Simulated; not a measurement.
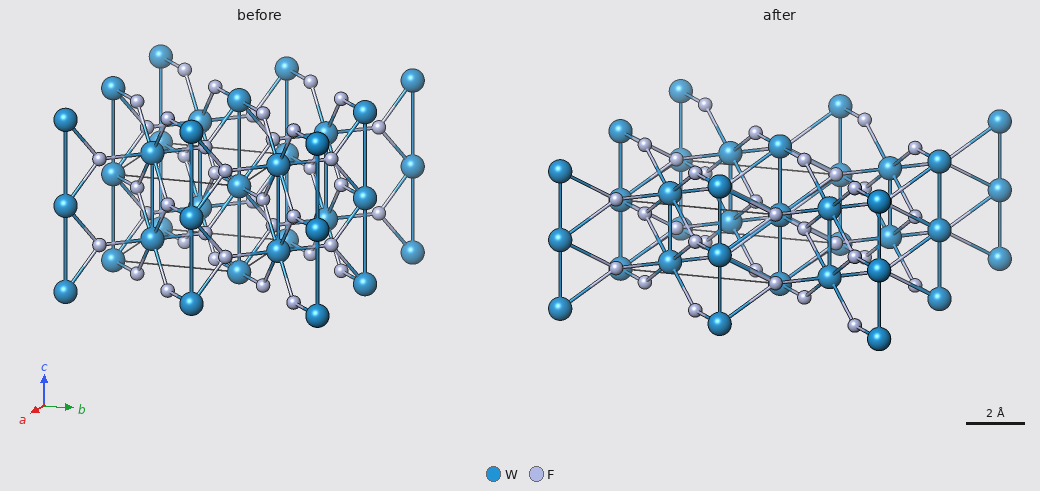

The structure of solid WF$_{2}$ (built on the rutile type) (coarse preliminary run) before (left) and after (right) a relaxation, at one scale.

Style: ball-and-stick. Shown: the cell of the calculation, repeated 2 × 2 × 2 with one cell outlined, slightly off an axis.

The calculation used an electronic-structure code, DFT PBE, scalar-relativistic, plane waves, PAW.

Input
```yaml
crystal:
  lattice:
    - [4.653, 0.0, 0.0]
    - [0.0, 4.653, 0.0]
    - [0.0, 0.0, 3.07098]
  atoms:
    - { symbol: W, position: [0.0, 0.0, 0.0], spin: 0.92 }
    - { symbol: W, position: [0.5, 0.5, 0.5], spin: 0.92 }
    - { symbol: F, position: [0.305, 0.305, 0.0] }
    - { symbol: F, position: [0.695, 0.695, 0.0] }
    - { symbol: F, position: [0.805, 0.195, 0.5] }
    - { symbol: F, position: [0.195, 0.805, 0.5] }
basis:
  ecutwfc: 420
kpoints:
  mp_grid: { grid: [4, 4, 6] }
hamiltonian:
  xc: pbe
scf:
  occupations: { method: gaussian, width: 0.1 }
output:
  forces: true
  stress: true
  eigenvalues: true
  populations: true
magnetization:
  spin_polarized: true
relax:
  adjacent_minimum: "off"
  f_tol: 0.05
  max_steps: 80
  cell: { stress_tol: 0.5 }
```

Run as
```bash
dft run input.yaml --threads 1 --pin off --max-ram 2560MiB --backend cpu --events-out ev --progress --plain --runs-dir out
```

**Summarise the run.**

The largest moves relative to the cell, 0.49 Å, are those of F3, F4, F5 and F6. F3 goes along [−1 −1 0]. W stays in place. The drawn cell changes as follows: a = b 4.653 → 5.893 Å (+26.6 %), c 3.071 → 2.453 Å (−20.1 %); the volume changes by +28.1 %. Among the contacts that change: W1–W1 3.071 → 2.453 Å, W1–F5 2.001 → 2.448 Å, W1–F3 2.007 → 2.048 Å. Bond angles that change, for instance: W2–F3–W2 100.2° → 60.1°, W1–F3–W2 129.9° → 149.9°. The space group stays P4_2/mnm (No. 136). After 15 accepted moves (21 points after the start) the energy has fallen by 852 meV per atom. The largest force component goes from 1.2 to 0.011 eV/Å. The pressure goes from 54.89 to 0.18 GPa. The line search rejected the trial steps at points 8, 14, 17 of the run, counted from 0. At 3 points the geometry stayed and the basis and grid were re-selected for the new cell (energy shift of 97.3 meV per atom at most each time). The program noted that the starting moments weren't kept. The run took 8.6 min on 1 thread of AMD EPYC (Zen 3), with other jobs on the host, peak memory 0.46 GiB.
